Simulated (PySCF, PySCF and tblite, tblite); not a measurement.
# C₄H₈O: conformers and averaged spectra

Aim: find the conformers of C₄H₈O (`C=CCCO`), weigh them, and average their properties.

Programs: PySCF 2.14.0 with density-fitted response routines of our own, and tblite 0.8.0. All values are computed, except where a source is named. Atoms count from 0 throughout.

## Step 1: The molecule as given

13 atoms, charge 0, multiplicity 1; geometry from: MMFF94s geometry.

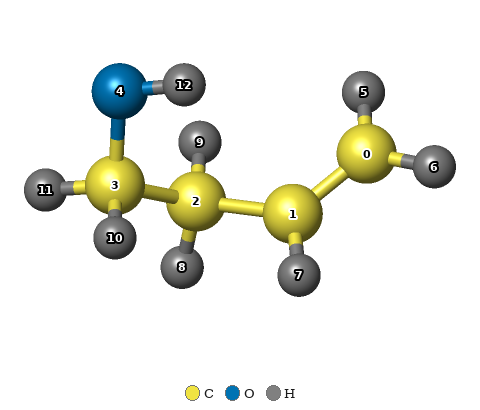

The starting geometry (carbon yellow, oxygen blue, hydrogen grey), atoms numbered.

## Step 2: GFN2-xTB relaxation, conformer 1

Job settings and geometry (Å):

```
{"job": {"xc": "GFN2-xTB", "basis": "xTB", "kind": "relax"}, "charge": 0, "multiplicity": 1}
C     -1.005300    -0.445100    -1.688900
C     -0.891300     0.256100    -0.559600
C      0.437100     0.743300    -0.001800
C      0.756800     0.133900     1.344400
O      1.110800    -1.247900     1.223100
H     -0.159400    -0.701000    -2.302400
H     -1.989900    -0.761200    -2.041000
H     -1.773500     0.499100     0.027100
H      0.367100     1.832400     0.102700
H      1.233600     0.530200    -0.707900
H     -0.085700     0.201000     2.049500
H      1.610800     0.638400     1.799600
H      0.384600    -1.678800     0.737600
```

On the command line:

```sh
$ OMP_NUM_THREADS=1 python ens_run.py task.json out
```

The driver reads the study from task.json and runs its stages one after another.

Log:

```text
step      E/eV     max force
  0    -453.41611    1.162
  1    -453.45039    0.536
  2    -453.45672    0.355
  3    -453.46027    0.179
  4    -453.46320    0.132
  5    -453.46466    0.116
  6    -453.46599    0.079
  7    -453.46671    0.060
  8    -453.46727    0.057
  9    -453.46768    0.055
 10    -453.46803    0.045
 11    -453.46833    0.048
 12    -453.46860    0.056
 13    -453.46883    0.038
 14    -453.46883    0.038
 15    -453.46892    0.032
 16    -453.46903    0.028
 17    -453.46908    0.027
 18    -453.46918    0.031
 19    -453.46928    0.031
 20    -453.46937    0.033
 21    -453.46951    0.036
 22    -453.46969    0.044
 23    -453.46988    0.038
 24    -453.47006    0.044
 25    -453.47024    0.043
 26    -453.47043    0.040
 27    -453.47060    0.039
 28    -453.47075    0.038
 29    -453.47088    0.033
 30    -453.47098    0.027
 31    -453.47106    0.022
 32    -453.47112    0.027
 33    -453.47119    0.028
 34    -453.47127    0.023
 35    -453.47138    0.031
 36    -453.47151    0.033
 37    -453.47165    0.039
 38    -453.47180    0.044
 39    -453.47193    0.037
 40    -453.47204    0.029
 41    -453.47213    0.028
 42    -453.47224    0.028
 43    -453.47233    0.024
 44    -453.47239    0.018
 45    -453.47243    0.020
 46    -453.47247    0.022
 47    -453.47252    0.024
 48    -453.47257    0.021
 49    -453.47261    0.017
 50    -453.47265    0.018
 51    -453.47268    0.015
 52    -453.47271    0.014
 53    -453.47274    0.014
 54    -453.47276    0.017
 55    -453.47280    0.023
 56    -453.47284    0.025
 57    -453.47289    0.022
 58    -453.47293    0.019
 59    -453.47296    0.018
 60    -453.47300    0.017
 61    -453.47304    0.017
 62    -453.47307    0.011
 63    -453.47308    0.009
 64    -453.47310    0.009
 65    -453.47311    0.014
 66    -453.47314    0.016
 67    -453.47316    0.011
 68    -453.47318    0.011
 69    -453.47319    0.011
 70    -453.47321    0.015
 71    -453.47324    0.020
 72    -453.47328    0.018
 73    -453.47332    0.016
 74    -453.47335    0.019
 75    -453.47339    0.022
 76    -453.47343    0.023
 77    -453.47347    0.015
 78    -453.47350    0.017
 79    -453.47353    0.017
 80    -453.47356    0.021
 81    -453.47362    0.025
 82    -453.47369    0.033
 83    -453.47376    0.024
 84    -453.47382    0.026
 85    -453.47388    0.029
 86    -453.47394    0.022
 87    -453.47398    0.021
 88    -453.47401    0.010
 89    -453.47403    0.008
 90    -453.47404    0.007
 91    -453.47405    0.006
 92    -453.47405    0.006
 93    -453.47406    0.008
 94    -453.47406    0.008
 95    -453.47407    0.005
 96    -453.47407    0.003
```

The energy fell by 0.058 eV, and the atoms moved 0.13 Å (root mean square).

**GFN2-xTB relaxation, conformer 2**

Job settings and geometry (Å):

```
{"job": {"xc": "GFN2-xTB", "basis": "xTB", "kind": "relax"}, "charge": 0, "multiplicity": 1}
C      2.196100     0.153000    -0.226600
C      1.084000     0.182900     0.529500
C     -0.178500    -0.538700     0.205400
C     -1.357800     0.438900     0.017800
O     -2.548800    -0.288200    -0.272800
H      2.217400    -0.390600    -1.166200
H      3.086000     0.689900     0.073200
H      1.115600     0.738200     1.479800
H     -0.417300    -1.251800     1.002600
H     -0.079800    -1.140000    -0.702900
H     -1.170500     1.144600    -0.783300
H     -1.539900     0.995300     0.947500
H     -2.410700    -0.733100    -1.121700
```

Log:

```text
step      E/eV     max force
  0    -453.37954    1.484
  1    -453.40834    1.143
  2    -453.42401    0.244
  3    -453.42992    0.205
  4    -453.43646    0.151
  5    -453.43880    0.137
  6    -453.44133    0.110
  7    -453.44243    0.086
  8    -453.44323    0.071
  9    -453.44376    0.067
 10    -453.44428    0.069
 11    -453.44474    0.070
 12    -453.44514    0.062
 13    -453.44545    0.051
 14    -453.44571    0.053
 15    -453.44592    0.037
 16    -453.44592    0.037
 17    -453.44600    0.026
 18    -453.44613    0.039
 19    -453.44619    0.024
 20    -453.44637    0.057
 21    -453.44650    0.046
 22    -453.44660    0.027
 23    -453.44668    0.021
 24    -453.44674    0.022
 25    -453.44679    0.022
 26    -453.44685    0.023
 27    -453.44691    0.023
 28    -453.44697    0.022
 29    -453.44702    0.016
 30    -453.44706    0.017
 31    -453.44710    0.016
 32    -453.44714    0.016
 33    -453.44716    0.012
 34    -453.44718    0.009
 35    -453.44719    0.009
 36    -453.44720    0.009
 37    -453.44721    0.010
 38    -453.44722    0.010
 39    -453.44724    0.014
 40    -453.44726    0.014
 41    -453.44728    0.016
 42    -453.44731    0.017
 43    -453.44734    0.023
 44    -453.44737    0.022
 45    -453.44740    0.013
 46    -453.44742    0.010
 47    -453.44743    0.011
 48    -453.44745    0.013
 49    -453.44747    0.012
 50    -453.44748    0.010
 51    -453.44750    0.009
 52    -453.44751    0.009
 53    -453.44752    0.010
 54    -453.44753    0.008
 55    -453.44754    0.007
 56    -453.44755    0.008
 57    -453.44755    0.009
 58    -453.44756    0.009
 59    -453.44757    0.008
 60    -453.44758    0.008
 61    -453.44759    0.009
 62    -453.44760    0.010
 63    -453.44761    0.010
 64    -453.44762    0.007
 65    -453.44763    0.009
 66    -453.44764    0.009
 67    -453.44764    0.007
 68    -453.44765    0.005
 69    -453.44765    0.003
```

Gain 0.068 eV; displacement 0.06 Å root mean square.

GFN2-xTB relaxation, conformer 3:

Job settings and geometry (Å):

```
{"job": {"xc": "GFN2-xTB", "basis": "xTB", "kind": "relax"}, "charge": 0, "multiplicity": 1}
C     -2.196000     0.193500     0.303200
C     -1.144500    -0.023100    -0.485600
C      0.248000     0.485800    -0.180000
C      1.247300    -0.632100     0.005800
O      2.546100    -0.106900     0.254000
H     -2.136100     0.773700     1.217800
H     -3.180400    -0.195200     0.035400
H     -1.261200    -0.604200    -1.382800
H      0.248100     1.133700     0.703600
H      0.558300     1.126200    -1.010500
H      1.294500    -1.293900    -0.865800
H      0.975200    -1.258200     0.880800
H      2.796300     0.401200    -0.534600
```

Log:

```text
step      E/eV     max force
  0    -453.38410    1.116
  1    -453.41494    0.584
  2    -453.42212    0.324
  3    -453.42701    0.193
  4    -453.43188    0.156
  5    -453.43394    0.131
  6    -453.43577    0.088
  7    -453.43662    0.070
  8    -453.43750    0.078
  9    -453.43814    0.066
 10    -453.43862    0.049
 11    -453.43896    0.054
 12    -453.43924    0.058
 13    -453.43947    0.035
 14    -453.43947    0.035
 15    -453.43956    0.026
 16    -453.43969    0.034
 17    -453.43976    0.027
 18    -453.43987    0.035
 19    -453.44001    0.032
 20    -453.44013    0.032
 21    -453.44027    0.032
 22    -453.44039    0.030
 23    -453.44050    0.028
 24    -453.44058    0.027
 25    -453.44065    0.019
 26    -453.44070    0.019
 27    -453.44075    0.020
 28    -453.44080    0.020
 29    -453.44084    0.015
 30    -453.44086    0.012
 31    -453.44088    0.011
 32    -453.44089    0.013
 33    -453.44091    0.014
 34    -453.44092    0.011
 35    -453.44093    0.011
 36    -453.44094    0.012
 37    -453.44096    0.013
 38    -453.44097    0.015
 39    -453.44099    0.012
 40    -453.44101    0.010
 41    -453.44103    0.013
 42    -453.44105    0.017
 43    -453.44107    0.013
 44    -453.44109    0.009
 45    -453.44110    0.008
 46    -453.44110    0.008
 47    -453.44111    0.010
 48    -453.44112    0.008
 49    -453.44113    0.007
 50    -453.44114    0.007
 51    -453.44115    0.009
 52    -453.44116    0.011
 53    -453.44117    0.010
 54    -453.44119    0.009
 55    -453.44120    0.009
 56    -453.44121    0.009
 57    -453.44122    0.010
 58    -453.44123    0.008
 59    -453.44124    0.008
 60    -453.44125    0.007
 61    -453.44125    0.007
 62    -453.44126    0.006
 63    -453.44127    0.007
 64    -453.44127    0.006
 65    -453.44128    0.007
 66    -453.44128    0.006
 67    -453.44129    0.006
 68    -453.44129    0.006
 69    -453.44130    0.007
 70    -453.44130    0.005
 71    -453.44130    0.003
```

Relaxing gained 0.057 eV and moved the atoms by 0.05 Å on average (rms).

## Step 3: GFN2-xTB relaxation, conformer 4

Job settings and geometry (Å):

```
{"job": {"xc": "GFN2-xTB", "basis": "xTB", "kind": "relax"}, "charge": 0, "multiplicity": 1}
C      2.155000     0.246000    -0.880400
C      0.885900     0.584700    -0.562900
C     -0.059900    -0.338100     0.160800
C     -1.365900    -0.526800    -0.638700
O     -2.139800     0.660400    -0.657800
H      2.557000    -0.726800    -0.648200
H      2.789700     0.959700    -1.398600
H      0.527500     1.576500    -0.806500
H     -0.290500     0.103500     1.136300
H      0.390900    -1.313000     0.337900
H     -1.978600    -1.313600    -0.161200
H     -1.166100    -0.844700    -1.659700
H     -2.309700     0.932500     0.264300
```

Log:

```text
step      E/eV     max force
  0    -453.35216    1.860
  1    -453.38151    1.576
  2    -453.40586    0.410
  3    -453.41304    0.294
  4    -453.42048    0.160
  5    -453.42259    0.135
  6    -453.42522    0.119
  7    -453.42645    0.102
  8    -453.42743    0.071
  9    -453.42804    0.075
 10    -453.42855    0.067
 11    -453.42893    0.052
 12    -453.42921    0.038
 13    -453.42921    0.038
 14    -453.42932    0.029
 15    -453.42953    0.043
 16    -453.42962    0.039
 17    -453.42977    0.043
 18    -453.42998    0.039
 19    -453.43008    0.031
 20    -453.43023    0.030
 21    -453.43034    0.028
 22    -453.43044    0.029
 23    -453.43054    0.032
 24    -453.43066    0.029
 25    -453.43075    0.025
 26    -453.43082    0.021
 27    -453.43087    0.022
 28    -453.43091    0.018
 29    -453.43095    0.016
 30    -453.43099    0.017
 31    -453.43103    0.020
 32    -453.43108    0.021
 33    -453.43114    0.023
 34    -453.43122    0.027
 35    -453.43130    0.029
 36    -453.43138    0.030
 37    -453.43144    0.027
 38    -453.43150    0.023
 39    -453.43155    0.020
 40    -453.43159    0.021
 41    -453.43163    0.018
 42    -453.43166    0.014
 43    -453.43168    0.016
 44    -453.43171    0.017
 45    -453.43176    0.019
 46    -453.43182    0.021
 47    -453.43188    0.022
 48    -453.43192    0.016
 49    -453.43196    0.015
 50    -453.43198    0.014
 51    -453.43200    0.011
 52    -453.43202    0.009
 53    -453.43203    0.011
 54    -453.43204    0.016
 55    -453.43206    0.014
 56    -453.43207    0.008
 57    -453.43207    0.007
 58    -453.43207    0.005
 59    -453.43208    0.003
```

Relaxing gained 0.080 eV and moved the atoms by 0.06 Å on average (rms).

**GFN2-xTB relaxation, conformer 5**

Job settings and geometry (Å):

```
{"job": {"xc": "GFN2-xTB", "basis": "xTB", "kind": "relax"}, "charge": 0, "multiplicity": 1}
C      2.081200     0.066200     0.318000
C      0.939300     0.162400    -0.406200
C     -0.236000    -0.751200    -0.211400
C     -1.460500    -0.008700     0.348800
O     -1.999700     0.904200    -0.576700
H      2.192700    -0.673100     1.099500
H      2.905300     0.744200     0.126400
H      0.882800     0.912800    -1.177400
H      0.017700    -1.584000     0.450900
H     -0.500900    -1.175800    -1.188300
H     -1.218500     0.520000     1.278000
H     -2.251000    -0.743500     0.590600
H     -1.356700     1.627000    -0.670000
```

Log:

```text
step      E/eV     max force
  0    -453.36340    2.226
  1    -453.38668    1.811
  2    -453.41333    0.241
  3    -453.41769    0.186
  4    -453.42414    0.169
  5    -453.42610    0.159
  6    -453.42938    0.100
  7    -453.43040    0.076
  8    -453.43117    0.061
  9    -453.43161    0.051
 10    -453.43203    0.054
 11    -453.43238    0.047
 12    -453.43271    0.052
 13    -453.43295    0.053
 14    -453.43313    0.046
 15    -453.43328    0.038
 16    -453.43328    0.038
 17    -453.43334    0.036
 18    -453.43348    0.040
 19    -453.43353    0.039
 20    -453.43363    0.041
 21    -453.43376    0.025
 22    -453.43383    0.025
 23    -453.43394    0.025
 24    -453.43403    0.027
 25    -453.43413    0.026
 26    -453.43422    0.026
 27    -453.43431    0.028
 28    -453.43438    0.026
 29    -453.43444    0.022
 30    -453.43448    0.018
 31    -453.43452    0.017
 32    -453.43455    0.017
 33    -453.43457    0.011
 34    -453.43458    0.010
 35    -453.43460    0.009
 36    -453.43461    0.008
 37    -453.43461    0.008
 38    -453.43462    0.006
 39    -453.43462    0.005
 40    -453.43463    0.005
 41    -453.43463    0.004
 42    -453.43463    0.004
 43    -453.43464    0.005
 44    -453.43464    0.004
```

The energy fell by 0.071 eV, and the atoms moved 0.04 Å (root mean square).

**GFN2-xTB relaxation, conformer 6**

Job settings and geometry (Å):

```
{"job": {"xc": "GFN2-xTB", "basis": "xTB", "kind": "relax"}, "charge": 0, "multiplicity": 1}
C     -1.425100     1.069500     0.061600
C     -0.814500     0.239000     0.891100
C      0.295000    -0.758300     0.586400
C      0.902200    -0.689400    -0.825100
O      1.726000     0.453100    -0.961300
H     -1.214400     1.125000    -1.000200
H     -2.214900     1.735600     0.425400
H     -1.113500     0.248700     1.950300
H     -0.118200    -1.762400     0.745900
H      1.079300    -0.604400     1.325400
H      0.142100    -0.703000    -1.607700
H      1.539800    -1.574600    -0.968100
H      1.211800     1.221700    -0.641300
```

Log:

```text
step      E/eV     max force
  0    -453.36782    0.840
  1    -453.39001    0.363
  2    -453.39784    0.222
  3    -453.40211    0.173
  4    -453.40410    0.135
  5    -453.40620    0.130
  6    -453.40752    0.101
  7    -453.40866    0.087
  8    -453.40947    0.080
  9    -453.41019    0.068
 10    -453.41097    0.085
 11    -453.41195    0.107
 12    -453.41294    0.101
 13    -453.41373    0.102
 14    -453.41429    0.086
 15    -453.41477    0.063
 16    -453.41517    0.060
 17    -453.41545    0.047
 18    -453.41564    0.041
 19    -453.41582    0.041
 20    -453.41599    0.037
 21    -453.41599    0.037
 22    -453.41607    0.027
 23    -453.41620    0.024
 24    -453.41626    0.027
 25    -453.41639    0.035
 26    -453.41648    0.030
 27    -453.41658    0.025
 28    -453.41670    0.026
 29    -453.41683    0.028
 30    -453.41693    0.025
 31    -453.41703    0.034
 32    -453.41715    0.039
 33    -453.41728    0.036
 34    -453.41741    0.028
 35    -453.41751    0.031
 36    -453.41762    0.028
 37    -453.41775    0.031
 38    -453.41787    0.033
 39    -453.41797    0.035
 40    -453.41805    0.029
 41    -453.41814    0.022
 42    -453.41821    0.022
 43    -453.41825    0.015
 44    -453.41827    0.010
 45    -453.41828    0.009
 46    -453.41829    0.009
 47    -453.41830    0.010
 48    -453.41831    0.009
 49    -453.41832    0.006
 50    -453.41832    0.006
 51    -453.41833    0.006
 52    -453.41833    0.005
 53    -453.41833    0.004
 54    -453.41833    0.004
```

The energy fell by 0.051 eV, and the atoms moved 0.07 Å (root mean square).

## Step 4: GFN2-xTB relaxation, conformer 7

Job settings and geometry (Å):

```
{"job": {"xc": "GFN2-xTB", "basis": "xTB", "kind": "relax"}, "charge": 0, "multiplicity": 1}
C     -1.908500    -0.055300    -0.840400
C     -1.180400     0.629500     0.036700
C      0.291900     0.424500     0.363600
C      1.021000    -0.654800    -0.424500
O      2.388100    -0.709100    -0.010700
H     -1.523100    -0.855500    -1.453300
H     -2.968300     0.189700    -0.975300
H     -1.658100     1.417200     0.624000
H      0.386300     0.218200     1.434700
H      0.794500     1.382500     0.205300
H      0.984800    -0.483200    -1.497100
H      0.582500    -1.649900    -0.215700
H      2.785000     0.146800    -0.248800
```

Log:

```text
step      E/eV     max force
  0    -453.35181    0.879
  1    -453.37996    0.331
  2    -453.38730    0.281
  3    -453.39216    0.217
  4    -453.39500    0.162
  5    -453.39752    0.140
  6    -453.39921    0.120
  7    -453.40056    0.083
  8    -453.40142    0.082
  9    -453.40209    0.069
 10    -453.40274    0.073
 11    -453.40346    0.082
 12    -453.40413    0.074
 13    -453.40468    0.068
 14    -453.40516    0.062
 15    -453.40564    0.053
 16    -453.40607    0.058
 17    -453.40641    0.047
 18    -453.40671    0.047
 19    -453.40704    0.046
 20    -453.40735    0.040
 21    -453.40754    0.028
 22    -453.40754    0.028
 23    -453.40760    0.024
 24    -453.40769    0.021
 25    -453.40773    0.019
 26    -453.40778    0.021
 27    -453.40781    0.018
 28    -453.40784    0.016
 29    -453.40789    0.017
 30    -453.40794    0.018
 31    -453.40798    0.016
 32    -453.40801    0.017
 33    -453.40804    0.016
 34    -453.40807    0.016
 35    -453.40810    0.014
 36    -453.40813    0.015
 37    -453.40816    0.020
 38    -453.40820    0.020
 39    -453.40825    0.018
 40    -453.40828    0.013
 41    -453.40831    0.016
 42    -453.40834    0.016
 43    -453.40837    0.016
 44    -453.40839    0.012
 45    -453.40840    0.009
 46    -453.40841    0.008
 47    -453.40841    0.007
 48    -453.40842    0.007
 49    -453.40842    0.008
 50    -453.40843    0.008
 51    -453.40844    0.007
 52    -453.40845    0.010
 53    -453.40846    0.009
 54    -453.40847    0.009
 55    -453.40849    0.010
 56    -453.40850    0.011
 57    -453.40852    0.009
 58    -453.40853    0.008
 59    -453.40854    0.007
 60    -453.40854    0.005
 61    -453.40855    0.005
 62    -453.40855    0.004
 63    -453.40855    0.004
 64    -453.40855    0.003
```

The energy fell by 0.057 eV, and the atoms moved 0.06 Å (root mean square).

## Step 5: DFT optimisation, start 1: PBE0-D3(BJ)/def2-SVP

Job settings and geometry (Å):

```
{"job": {"kind": "geom", "xc": "PBE0", "basis": "def2-SVP", "d3": "d3bj", "grid": 1, "maxiter": 40}, "charge": 0, "multiplicity": 1}
C     -0.969291    -0.510487    -1.588945
C     -0.878649     0.313297    -0.560541
C      0.412324     0.825304    -0.003990
C      0.746415     0.095159     1.306502
O      1.031429    -1.265313     1.101353
H     -0.096609    -0.834804    -2.132977
H     -1.915771    -0.881860    -1.944059
H     -1.769192     0.622649    -0.027769
H      0.336317     1.894305     0.202077
H      1.223676     0.656836    -0.713906
H     -0.089112     0.209772     2.014276
H      1.644896     0.521198     1.758360
H      0.319179    -1.645569     0.571892
```

Log:

```text
step      E/eV     max force
  0     -6312.85532   0.9150
  1     -6312.89621   0.2709
  2     -6312.89418   0.2012
  3     -6312.89977   0.0310
  4     -6312.89981   0.0250
```

It took 20 s on 1 thread of Arm Neoverse V2, shared host; peak memory 0.45 GiB.

Gain 0.044 eV; displacement 0.06 Å root mean square.

## Step 6: DFT optimisation, start 2: PBE0-D3(BJ)/def2-SVP

Job settings and geometry (Å):

```
{"job": {"kind": "geom", "xc": "PBE0", "basis": "def2-SVP", "d3": "d3bj", "grid": 1, "maxiter": 40}, "charge": 0, "multiplicity": 1}
C      2.182026     0.165260    -0.206453
C      1.085852     0.170744     0.527971
C     -0.171896    -0.554565     0.175077
C     -1.344506     0.421730     0.007402
O     -2.565436    -0.232358    -0.237887
H      2.243483    -0.387962    -1.129603
H      3.067580     0.704238     0.083483
H      1.048831     0.734570     1.450889
H     -0.426905    -1.259503     0.971450
H     -0.031365    -1.118347    -0.751192
H     -1.115782     1.132440    -0.800649
H     -1.497645     0.986601     0.929951
H     -2.478623    -0.762363    -1.038168
```

Log:

```text
step      E/eV     max force
  0     -6312.77677   0.8892
  1     -6312.81775   0.2205
  2     -6312.81850   0.1011
  3     -6312.81916   0.0647
  4     -6312.81910   0.0255
  5     -6312.81921   0.0047
```

Run time: 22 s. Hardware: 1 thread of Arm Neoverse V2, shared host; peak memory 0.43 GiB.

Relaxing gained 0.042 eV and moved the atoms by 0.04 Å on average (rms).

## Step 7: DFT optimisation, start 3: PBE0-D3(BJ)/def2-SVP

Job settings and geometry (Å):

```
{"job": {"kind": "geom", "xc": "PBE0", "basis": "def2-SVP", "d3": "d3bj", "grid": 1, "maxiter": 40}, "charge": 0, "multiplicity": 1}
C     -2.188285     0.193797     0.305502
C     -1.139271    -0.028077    -0.463173
C      0.230601     0.509699    -0.201845
C      1.244620    -0.627609    -0.017698
O      2.539120    -0.160326     0.272477
H     -2.120974     0.802077     1.192548
H     -3.158275    -0.215885     0.081030
H     -1.231290    -0.644201    -1.348782
H      0.229727     1.134094     0.693108
H      0.546406     1.126249    -1.051046
H      1.255755    -1.263035    -0.916098
H      0.958412    -1.244935     0.836859
H      2.829064     0.418639    -0.441644
```

Log:

```text
step      E/eV     max force
  0     -6312.76883   0.8826
  1     -6312.80882   0.1925
  2     -6312.80924   0.1901
  3     -6312.81032   0.0413
  4     -6312.81034   0.0334
  5     -6312.81035   0.0081
```

It took 22 s on 1 thread of Arm Neoverse V2, shared host; peak memory 0.43 GiB.

The energy fell by 0.042 eV, and the atoms moved 0.04 Å (root mean square).

[end of part 1 of 4]
